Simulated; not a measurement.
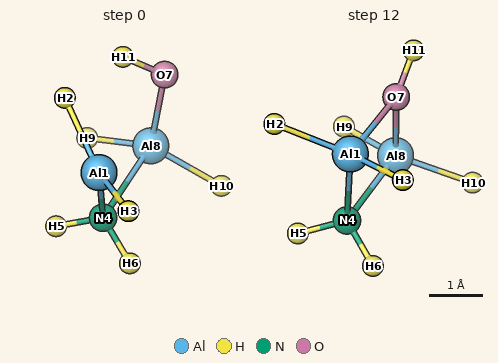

The structure of Al$_{2}$NH$_{7}$O before (left) and after (right) a relaxation, at one scale.

The picture is a ball-and-stick view, seen from a free direction.

The run was meant to prepare an end point of a later path (reaction) calculation, from a guessed geometry; whether the relaxed structure still is that end point isn't judged here.

Computed with RHF/6-31G* in the program.

Input file:
```yaml
crystal:
  periodic: [false, false, false]
  atoms:
    - { symbol: Al, position_ang: [0.089798, -0.138518, -0.08367] }
    - { symbol: H, position_ang: [-0.070505, -0.349333, 1.459246] }
    - { symbol: H, position_ang: [1.280831, -0.495205, -1.041079] }
    - { symbol: "N", position_ang: [-1.443975, 0.685673, -0.781786] }
    - { symbol: H, position_ang: [-2.292782, 0.161575, -0.672098] }
    - { symbol: H, position_ang: [-1.385407, 0.96951, -1.741464] }
    - { symbol: O, position_ang: [-0.499208, 2.244796, 1.555246] }
    - { symbol: Al, position_ang: [-1.827174, 2.394261, 0.417802] }
    - { symbol: H, position_ang: [-3.282495, 1.996324, 0.961031] }
    - { symbol: H, position_ang: [-1.662409, 3.596123, -0.615873] }
    - { symbol: H, position_ang: [-0.451174, 1.402894, 2.041146] }
basis:
  gaussian: { orbitals: "6-31G*" }
hamiltonian:
  xc: hf
relax:
  f_tol: 0.03
  max_steps: 50
output:
  orbitals: {}
```

Command:
```bash
dft run input.yaml --threads 1 --pin off --max-ram 2048MiB --backend cpu --events-out ev --progress --plain --runs-dir out
```

### What changed between the two?

Over 11 accepted moves (12 points after the start) the energy falls by 185.2 kJ/mol. The largest force component goes from 1.7 to 0.0017 eV/Å. The line search rejected the trial step at point 10 of the run, counted from 0. The forces were under the threshold at step 9 (counted from 0), but the run went on from there. H2 moves most after the best rigid fit: 0.93 Å. By element the largest moves are H 0.93 Å, O 0.68 Å, Al 0.45 Å, N 0.16 Å. Among the contacts that change: Al1–O7 2.952 → 1.866 Å, N4–Al8 2.123 → 1.970 Å, O7–Al8 1.755 → 1.866 Å, Al1–N4 1.876 → 1.970 Å. New bonds form, among them: Al1–O7 (2.95 → 1.87 Å). Among the angles between lasting bonds that change: N4–Al8–O7 99.3° → 82.6°, Al8–O7–H11 115.8° → 129.5°, Al1–N4–Al8 106.9° → 93.8°. Among other motions, torsion angles change about O7–Al8 by about 120°. The run took 27 s on 1 thread of AMD EPYC 7R43 64-Core Processor (Zen 3) (shared host), peak memory 0.16 GiB.

Limits of the set-up: Hartree-Fock leaves out electron correlation.
